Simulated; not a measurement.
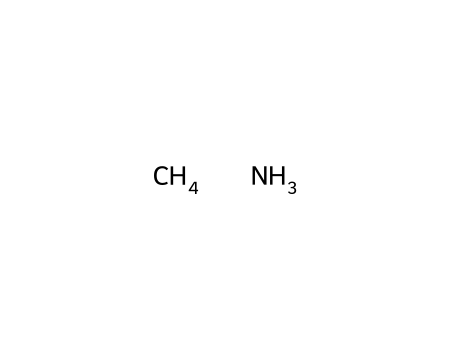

The drawing above gives the connectivity. The computed structure is the end point of a PBE-D4/def2-SVP optimisation. No frequency run is at hand to confirm it as a minimum.

Describe the 3D structure.

It has 9 atoms: 1 carbon, 7 hydrogen and 1 nitrogen (CH7N). As SMILES it reads `C.N`. Judged by distances it falls into 2 fragments: NH3, CH4. It has no ring. Coordination: 1 N trigonal pyramidal; 1 C tetrahedral.

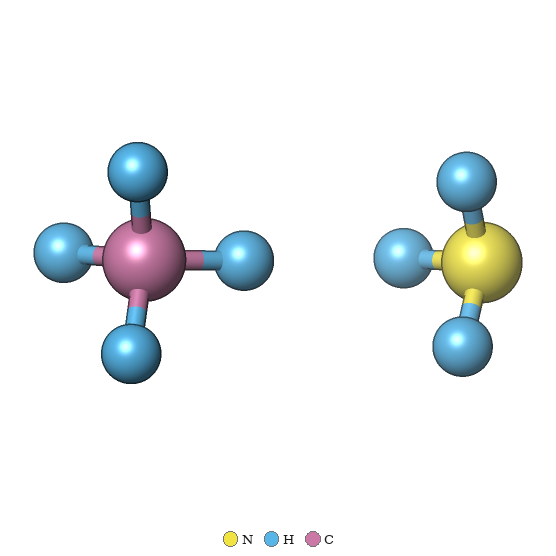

Timing: the run behind this (9 atoms in its input) took 9 s (wall time) on 2 threads of Arm Neoverse V2. The host was shared with other jobs. The program was a development build.
